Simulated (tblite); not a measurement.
Geometry relaxation, with input and output: C₄H₆F₂OSi (part 1 of 3)

The run: geometry relaxation of C₄H₆F₂OSi. Method and program: GFN2-xTB geometry optimisation, gas phase (tblite 0.8.0).

It belongs to a series of runs on one base structure; here: ring closed by a new C-C bond.

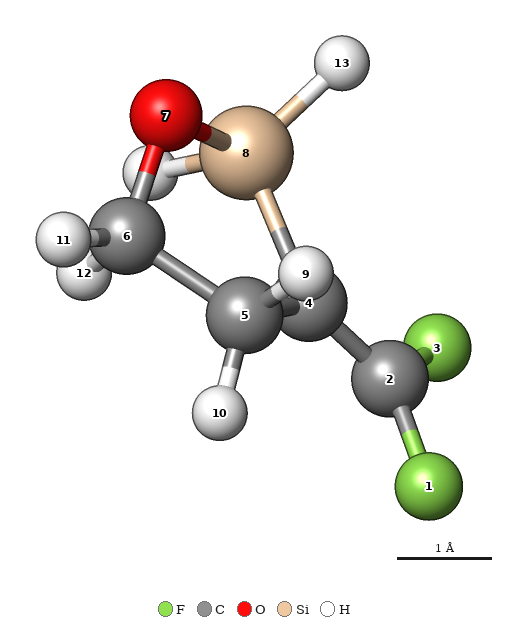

The structure as given in the input (ball-and-stick view, seen at a tilt; atoms are numbered from 1 in the order of the input).

### Summary

```csv
quantity,value
outcome,converged
total energy,−732.4099 eV
hardware,"1 CPU thread, shared host"
peak memory,0.18 GiB
```

### Input
```
{"job": {"kind": "relax", "xc": "GFN2-xTB", "basis": "xTB"}, "charge": 0, "multiplicity": 1}
F      2.927700    -0.725500     0.061100
C      2.043100     0.321800    -0.029100
F      2.507300     1.569500    -0.225500
C      0.743100     0.143000     0.094400
C     -0.021300    -1.144400     0.346500
C     -1.410600    -0.802100    -0.221700
O     -1.879000     0.307500     0.486600
Si    -0.609000     1.420800     0.028500
H     -0.058700    -1.284400     1.419900
H      0.419600    -2.006300    -0.190100
H     -2.098000    -1.665900    -0.191000
H     -1.209900    -0.424000    -1.252500
H     -0.446200     2.469200     0.996100
H     -0.908700     1.820300    -1.345500
```

The first line tells a small driver script what to run in tblite; the rest is the geometry in Å.

Command:
```bash
OMP_NUM_THREADS=1 python <driver script> task.json out
```

### What the program printed
```
step      E/eV     max force
  0    -731.52011    2.228
  1    -731.73151    1.406
  2    -731.89432    1.558
  3    -731.95787    0.781
  4    -732.03218    0.557
  5    -732.05814    0.736
  6    -732.09961    0.808
  7    -732.15053    0.466
  8    -732.17442    0.495
  9    -732.20191    0.391
 10    -732.22976    0.563
 11    -732.26090    0.530
 12    -732.29263    0.435
 13    -732.32225    0.470
 14    -732.34609    0.442
 15    -732.36309    0.386
 16    -732.37517    0.244
 17    -732.38435    0.270
 18    -732.39140    0.267
 19    -732.39799    0.296
 20    -732.40285    0.182
 21    -732.40576    0.089
 22    -732.40650    0.085
 23    -732.40773    0.070
 24    -732.40811    0.063
 25    -732.40846    0.045
 26    -732.40875    0.043
 27    -732.40902    0.035
 28    -732.40916    0.024
 29    -732.40923    0.020
 30    -732.40929    0.021
 31    -732.40936    0.026
 32    -732.40944    0.023
 33    -732.40951    0.019
 34    -732.40957    0.023
 35    -732.40963    0.021
 36    -732.40968    0.018
 37    -732.40971    0.016
 38    -732.40975    0.015
 39    -732.40978    0.015
 40    -732.40982    0.015
 41    -732.40984    0.012
 42    -732.40986    0.013
 43    -732.40988    0.011
 44    -732.40989    0.009
```

### Trajectory as extended XYZ (Å, eV, eV/Å), 45 frames, from step=0 to step=44
```
14
Properties=species:S:1:pos:R:3:forces:R:3 step=0 energy=-731.52011
F     2.9277   -0.7255    0.0611   -0.2250   1.5960  -0.2440
C     2.0431    0.3218   -0.0291   -0.6070  -0.7330   0.2560
F     2.5073    1.5695   -0.2255    0.8070  -0.9010   0.0080
C     0.7431    0.1430    0.0944   -0.1060  -0.6870   0.1970
C    -0.0213   -1.1444    0.3465    0.6090   0.0620  -1.0690
C    -1.4106   -0.8021   -0.2217    0.5010  -0.5100  -0.1990
O    -1.8790    0.3075    0.4866    1.5070   1.5220  -0.6150
Si   -0.6090    1.4208    0.0285   -1.6820   0.0550   0.7250
H    -0.0587   -1.2844    1.4199   -0.1180  -0.3400   0.0790
H     0.4196   -2.0063   -0.1901   -0.1380   0.3120   0.4990
H    -2.0980   -1.6659   -0.1910    0.0850   0.5860   0.0240
H    -1.2099   -0.4240   -1.2525   -0.5360  -1.1950   0.0830
H    -0.4462    2.4692    0.9961   -0.1390   0.1250   0.2230
H    -0.9087    1.8203   -1.3455    0.0420   0.1100   0.0320
14
Properties=species:S:1:pos:R:3:forces:R:3 step=1 energy=-731.73151
F     2.9245   -0.7027    0.0576    0.1260   1.0270  -0.1930
C     2.0345    0.3113   -0.0254   -0.3610  -0.1340   0.1310
F     2.5188    1.5566   -0.2254    0.6070  -0.9160   0.0490
C     0.7416    0.1332    0.0972   -0.5480  -0.0260   0.0680
C    -0.0126   -1.1435    0.3312    0.1600   0.0020  -0.0780
C    -1.4035   -0.8094   -0.2246    0.4390  -0.0740  -0.0760
O    -1.8575    0.3293    0.4779    1.0370   0.7870  -0.5310
Si   -0.6331    1.4216    0.0389   -0.8610   0.0540   0.4370
H    -0.0604   -1.2893    1.4210   -0.0840  -0.2740  -0.3650
H     0.4176   -2.0018   -0.1830    0.0740  -0.0590   0.2010
H    -2.0968   -1.6575   -0.1906   -0.0410   0.4290   0.1290
H    -1.2175   -0.4410   -1.2513   -0.4630  -1.0570  -0.1020
H    -0.4482    2.4710    0.9993   -0.1480   0.1350   0.2400
H    -0.9081    1.8218   -1.3450    0.0630   0.1070   0.0910
14
Properties=species:S:1:pos:R:3:forces:R:3 step=2 energy=-731.89432
F     2.9271   -0.6568    0.0494    0.5810  -0.0170  -0.0810
C     2.0180    0.3015   -0.0192   -0.7830   0.3920   0.0480
F     2.5450    1.5194   -0.2237    0.3720  -0.3910   0.0230
C     0.7225    0.1274    0.1009    0.0500   0.7350  -0.0940
C    -0.0029   -1.1430    0.3209   -0.2900  -0.1760   0.3890
C    -1.3851   -0.8155   -0.2285    0.0200   0.1540   0.1910
O    -1.8118    0.3666    0.4556   -0.7510  -1.0140   0.0070
Si   -0.6741    1.4238    0.0588    1.0690   1.0760  -0.3570
H    -0.0641   -1.3009    1.4093   -0.0720  -0.2410  -0.3030
H     0.4191   -2.0016   -0.1726    0.2690  -0.3350  -0.0790
H    -2.0976   -1.6389   -0.1861   -0.1580   0.2760   0.3260
H    -1.2369   -0.4851   -1.2542   -0.2240  -0.7000  -0.4880
H    -0.4542    2.4764    1.0090   -0.1770   0.1160   0.2370
H    -0.9056    1.8262   -1.3417    0.0930   0.1270   0.1800
14
Properties=species:S:1:pos:R:3:forces:R:3 step=3 energy=-731.95787
F     2.9338   -0.6504    0.0473    0.2560   0.1120  -0.0720
C     2.0057    0.3039   -0.0176    0.3260   0.2740  -0.0260
F     2.5531    1.5104   -0.2233    0.2940  -0.2670   0.0130
C     0.7221    0.1343    0.1005   -0.6840   0.3720   0.0290
C    -0.0044   -1.1450    0.3222   -0.1140  -0.0360   0.2140
C    -1.3827   -0.8154   -0.2269   -0.0720   0.0950   0.0610
O    -1.8150    0.3598    0.4530   -0.3080  -0.4560  -0.1070
Si   -0.6672    1.4376    0.0572    0.5640   0.4240  -0.2310
H    -0.0655   -1.3054    1.4053   -0.0670  -0.2280  -0.1720
H     0.4221   -2.0048   -0.1717    0.2340  -0.2310  -0.0550
H    -2.0993   -1.6329   -0.1818   -0.1730   0.1880   0.3390
H    -1.2421   -0.4992   -1.2602   -0.1850  -0.6350  -0.4150
H    -0.4570    2.4785    1.0130   -0.1520   0.2220   0.3260
H    -0.9043    1.8283   -1.3392    0.0810   0.1660   0.0960
14
Properties=species:S:1:pos:R:3:forces:R:3 step=4 energy=-732.03218
F     2.9479   -0.6264    0.0407   -0.0610  -0.1310  -0.0060
C     1.9960    0.3094   -0.0144   -0.0890  -0.1120   0.0350
F     2.5781    1.4836   -0.2223    0.2080   0.3550  -0.0590
C     0.6994    0.1486    0.1023    0.5490   0.0960   0.0060
C    -0.0049   -1.1480    0.3226    0.0070  -0.0150  -0.0620
C    -1.3775   -0.8160   -0.2247   -0.2780  -0.0410  -0.2310
O    -1.8149    0.3509    0.4413    0.1240   0.3200  -0.2160
Si   -0.6563    1.4664    0.0546   -0.1390  -0.3630   0.0210
H    -0.0701   -1.3203    1.3952   -0.0620  -0.1940   0.0930
H     0.4317   -2.0134   -0.1684    0.1580   0.0250  -0.0260
H    -2.1060   -1.6155   -0.1663   -0.2430  -0.0530   0.3920
H    -1.2583   -0.5449   -1.2790   -0.0840  -0.4370  -0.2160
H    -0.4661    2.4885    1.0293   -0.1390   0.2890   0.3710
H    -0.8998    1.8366   -1.3331    0.0490   0.2620  -0.1010
14
Properties=species:S:1:pos:R:3:forces:R:3 step=5 energy=-732.05814
F     2.9529   -0.6167    0.0376   -0.1900  -0.2370   0.0240
C     1.9878    0.3091   -0.0121    0.7280   0.0820  -0.0680
F     2.5925    1.4766   -0.2227    0.0200   0.3480  -0.0370
C     0.6998    0.1556    0.1031    0.0050  -0.1830   0.0890
C    -0.0046   -1.1495    0.3215    0.0430   0.0770  -0.1370
C    -1.3784   -0.8172   -0.2277   -0.2260  -0.0820  -0.2070
O    -1.8102    0.3545    0.4322    0.0330   0.2730  -0.2210
Si   -0.6567    1.4724    0.0553   -0.0640  -0.2060   0.1100
H    -0.0730   -1.3297    1.3918   -0.0530  -0.1450   0.1170
H     0.4380   -2.0164   -0.1669    0.1210   0.1100  -0.0310
H    -2.1123   -1.6085   -0.1541   -0.2560  -0.1170   0.4070
H    -1.2670   -0.5718   -1.2896   -0.0580  -0.3240  -0.1620
H    -0.4721    2.4970    1.0417   -0.1620   0.1310   0.2220
H    -0.8972    1.8440   -1.3321    0.0590   0.2720  -0.1070
14
Properties=species:S:1:pos:R:3:forces:R:3 step=6 energy=-732.09961
F     2.9568   -0.6116    0.0343   -0.2090  -0.3230   0.0420
C     1.9911    0.3125   -0.0108    0.7850   0.1620  -0.1000
F     2.6112    1.4753   -0.2240   -0.1240   0.3010  -0.0090
C     0.7020    0.1626    0.1056   -0.0300  -0.3320   0.1090
C    -0.0046   -1.1503    0.3184    0.0450   0.1020  -0.1380
C    -1.3849   -0.8199   -0.2351   -0.0830  -0.1580  -0.0740
O    -1.8081    0.3602    0.4166    0.0090   0.2190  -0.2950
Si   -0.6534    1.4799    0.0570   -0.0400   0.0000   0.1850
H    -0.0779   -1.3449    1.3895   -0.0400  -0.0500   0.0140
H     0.4491   -2.0185   -0.1663    0.0440   0.2280  -0.0280
H    -2.1264   -1.6021   -0.1290   -0.1890  -0.1180   0.3690
H    -1.2794   -0.6134   -1.3077   -0.0730  -0.1850  -0.0430
H    -0.4837    2.5101    1.0621   -0.1880  -0.1040  -0.0030
H    -0.8925    1.8596   -1.3327    0.0920   0.2580  -0.0310
14
Properties=species:S:1:pos:R:3:forces:R:3 step=7 energy=-732.15053
F     2.9589   -0.6148    0.0307   -0.1240  -0.3000   0.0340
C     2.0067    0.3211   -0.0108    0.4210   0.1230  -0.0820
F     2.6355    1.4829   -0.2263   -0.2330   0.1230   0.0400
C     0.7128    0.1676    0.1109   -0.0510  -0.2600   0.0900
C    -0.0049   -1.1499    0.3125    0.0580   0.0810  -0.0620
C    -1.3970   -0.8276   -0.2471    0.0960  -0.2070   0.1140
O    -1.8066    0.3719    0.3864   -0.0280   0.0350  -0.3930
Si   -0.6474    1.4911    0.0629    0.0750   0.1720   0.1070
H    -0.0862   -1.3683    1.3855   -0.0130   0.1010  -0.1680
H     0.4669   -2.0161   -0.1668   -0.0590   0.3140  -0.0470
H    -2.1518   -1.5959   -0.0824    0.0260  -0.0090   0.2460
H    -1.2992   -0.6783   -1.3357   -0.1340  -0.0370   0.2040
H    -0.5055    2.5266    1.0918   -0.1960  -0.3500  -0.2370
H    -0.8829    1.8891   -1.3338    0.1610   0.2130   0.1550
14
Properties=species:S:1:pos:R:3:forces:R:3 step=8 energy=-732.17442
F     2.9579   -0.6231    0.0296   -0.0500  -0.1840   0.0090
C     2.0189    0.3265   -0.0120    0.0550   0.0030  -0.0350
F     2.6435    1.4910   -0.2270   -0.2160  -0.0090   0.0630
C     0.7212    0.1672    0.1146   -0.0340  -0.0800   0.0530
C    -0.0044   -1.1487    0.3092    0.0450   0.0810  -0.0160
C    -1.4029   -0.8346   -0.2517    0.1640  -0.1410   0.1860
O    -1.8068    0.3784    0.3646   -0.0340  -0.0530  -0.3880
Si   -0.6428    1.4970    0.0666    0.1330   0.1250  -0.0090
H    -0.0904   -1.3780    1.3811    0.0070   0.1540  -0.1940
H     0.4750   -2.0096   -0.1683   -0.0670   0.2580  -0.0880
H    -2.1641   -1.5935   -0.0546    0.1400   0.0370   0.1700
H    -1.3109   -0.7107   -1.3459   -0.1600  -0.0050   0.2850
H    -0.5197    2.5298    1.1035   -0.1810  -0.3800  -0.2600
H    -0.8753    1.9079   -1.3320    0.1980   0.1930   0.2260
14
Properties=species:S:1:pos:R:3:forces:R:3 step=9 energy=-732.20191
F     2.9555   -0.6357    0.0287    0.0200  -0.0140  -0.0250
C     2.0318    0.3310   -0.0136   -0.3200  -0.1510   0.0270
F     2.6478    1.5002   -0.2264   -0.1550  -0.1500   0.0800
C     0.7307    0.1661    0.1196   -0.0150   0.1550  -0.0020
C    -0.0028   -1.1456    0.3052    0.0250   0.0790   0.0330
C    -1.4063   -0.8446   -0.2532    0.1510  -0.0110   0.1910
O    -1.8071    0.3851    0.3330   -0.0310  -0.0850  -0.2990
Si   -0.6356    1.5034    0.0697    0.1500  -0.0370  -0.1650
H    -0.0948   -1.3852    1.3729    0.0400   0.1760  -0.1280
H     0.4825   -1.9975   -0.1723   -0.0320   0.1230  -0.1540
H    -2.1741   -1.5906   -0.0209    0.2440   0.0510   0.1030
H    -1.3268   -0.7455   -1.3507   -0.1580  -0.0100   0.2860
H    -0.5387    2.5259    1.1113   -0.1500  -0.3130  -0.1800
H    -0.8628    1.9325   -1.3253    0.2320   0.1870   0.2330
14
Properties=species:S:1:pos:R:3:forces:R:3 step=10 energy=-732.22976
F     2.9529   -0.6475    0.0271    0.0510   0.1240  -0.0500
C     2.0403    0.3320   -0.0148   -0.5060  -0.2360   0.0710
F     2.6487    1.5056   -0.2241   -0.0840  -0.2430   0.0880
C     0.7377    0.1671    0.1248   -0.0200   0.2900  -0.0500
C    -0.0001   -1.1404    0.3012    0.0080   0.0580   0.0590
C    -1.4064   -0.8551   -0.2510    0.0520   0.1200   0.1190
O    -1.8070    0.3914    0.2950   -0.0270  -0.0470  -0.1500
Si   -0.6266    1.5084    0.0698    0.1020  -0.2140  -0.2790
H    -0.0982   -1.3886    1.3624    0.0830   0.1640   0.0080
H     0.4892   -1.9826   -0.1793    0.0190  -0.0150  -0.2070
H    -2.1788   -1.5865    0.0147    0.3060   0.0240   0.0690
H    -1.3462   -0.7807   -1.3492   -0.1210  -0.0420   0.2080
H    -0.5608    2.5152    1.1153   -0.1140  -0.1850  -0.0340
H    -0.8453    1.9611   -1.3140    0.2520   0.2020   0.1480
14
Properties=species:S:1:pos:R:3:forces:R:3 step=11 energy=-732.26090
F     2.9505   -0.6571    0.0239    0.0340   0.2010  -0.0600
C     2.0437    0.3295   -0.0150   -0.4720  -0.2260   0.0850
F     2.6490    1.5049   -0.2194   -0.0130  -0.2630   0.0830
C     0.7417    0.1723    0.1306   -0.0530   0.2590  -0.0820
C     0.0040   -1.1328    0.2964   -0.0120   0.0020   0.0550
C    -1.4049   -0.8656   -0.2462   -0.0970   0.2110   0.0000
O    -1.8063    0.3992    0.2460   -0.0280   0.0210   0.0200
Si   -0.6152    1.5121    0.0655   -0.0100  -0.3020  -0.2900
H    -0.1007   -1.3901    1.3501    0.1410   0.1300   0.1700
H     0.4976   -1.9649   -0.1914    0.0530  -0.1090  -0.2220
H    -2.1784   -1.5804    0.0593    0.3330  -0.0230   0.0570
H    -1.3725   -0.8260   -1.3441   -0.0580  -0.0800   0.0940
H    -0.5901    2.4987    1.1198   -0.0780  -0.0590   0.1190
H    -0.8191    1.9998   -1.2977    0.2590   0.2390  -0.0280
14
Properties=species:S:1:pos:R:3:forces:R:3 step=12 energy=-732.29263
F     2.9485   -0.6625    0.0185   -0.0170   0.1800  -0.0500
C     2.0419    0.3242   -0.0138   -0.2520  -0.1310   0.0660
F     2.6514    1.4968   -0.2122    0.0420  -0.1880   0.0680
C     0.7422    0.1814    0.1364   -0.0950   0.0620  -0.0940
C     0.0088   -1.1244    0.2908   -0.0520  -0.0750   0.0270
C    -1.4048   -0.8748   -0.2413   -0.2180   0.2180  -0.1070
O    -1.8052    0.4096    0.1879   -0.0360   0.0460   0.1280
Si   -0.6029    1.5146    0.0568   -0.1660  -0.1970  -0.1780
H    -0.1012   -1.3912    1.3385    0.2060   0.0920   0.2720
H     0.5092   -1.9461   -0.2087    0.0370  -0.1220  -0.1790
H    -2.1727   -1.5724    0.1147    0.3280  -0.0480   0.0430
H    -1.4059   -0.8856   -1.3385    0.0070  -0.0960   0.0320
H    -0.6269    2.4789    1.1288   -0.0430  -0.0170   0.1850
H    -0.7831    2.0510   -1.2799    0.2590   0.2750  -0.2150
14
Properties=species:S:1:pos:R:3:forces:R:3 step=13 energy=-732.32225
F     2.9461   -0.6648    0.0111   -0.0640   0.0670  -0.0240
C     2.0369    0.3172   -0.0113    0.0130   0.0050   0.0290
F     2.6563    1.4834   -0.2027    0.0780  -0.0380   0.0460
C     0.7398    0.1911    0.1416   -0.1270  -0.1620  -0.0940
C     0.0131   -1.1168    0.2843   -0.1160  -0.1430  -0.0160
C    -1.4084   -0.8822   -0.2379   -0.2390   0.1420  -0.1430
O    -1.8043    0.4222    0.1225   -0.0530  -0.0100   0.1450
Si   -0.5929    1.5177    0.0454   -0.3130   0.0530  -0.0570
H    -0.0978   -1.3917    1.3296    0.2620   0.0530   0.2710
H     0.5232   -1.9264   -0.2311   -0.0300  -0.0870  -0.0840
H    -2.1606   -1.5631    0.1800    0.2770  -0.0240   0.0060
H    -1.4449   -0.9584   -1.3322    0.0580  -0.0750   0.0470
H    -0.6705    2.4555    1.1428   -0.0050  -0.0450   0.1660
H    -0.7366    2.1158   -1.2642    0.2580   0.2630  -0.2920
14
Properties=species:S:1:pos:R:3:forces:R:3 step=14 energy=-732.34609
F     2.9423   -0.6667    0.0039   -0.0830  -0.0740   0.0050
C     2.0307    0.3101   -0.0085    0.1740   0.1210  -0.0060
F     2.6604    1.4697   -0.1924    0.0990   0.1180   0.0270
C     0.7350    0.1968    0.1444   -0.1310  -0.2380  -0.1060
C     0.0146   -1.1122    0.2783   -0.1480  -0.1600  -0.0510
C    -1.4151   -0.8864   -0.2360   -0.1250   0.0190  -0.0850
O    -1.8047    0.4328    0.0629   -0.0860  -0.0740   0.1130
Si   -0.5897    1.5220    0.0328   -0.3530   0.2650  -0.0180
H    -0.0886   -1.3892    1.3258    0.2780   0.0030   0.1800
H     0.5345   -1.9086   -0.2545   -0.1150  -0.0600   0.0280
H    -2.1415   -1.5548    0.2403    0.1400   0.0100  -0.0240
H    -1.4804   -1.0257   -1.3222    0.0830  -0.0390   0.0430
H    -0.7117    2.4296    1.1567    0.0250  -0.0720   0.1260
H    -0.6865    2.1821   -1.2538    0.2420   0.1800  -0.2300
```

The GFN2-xTB geometry optimisation behind this (14 atoms in its input) needed 0.45 s of wall time on one thread of Arm Neoverse N1. The machine was shared with other jobs, which can slow a run.
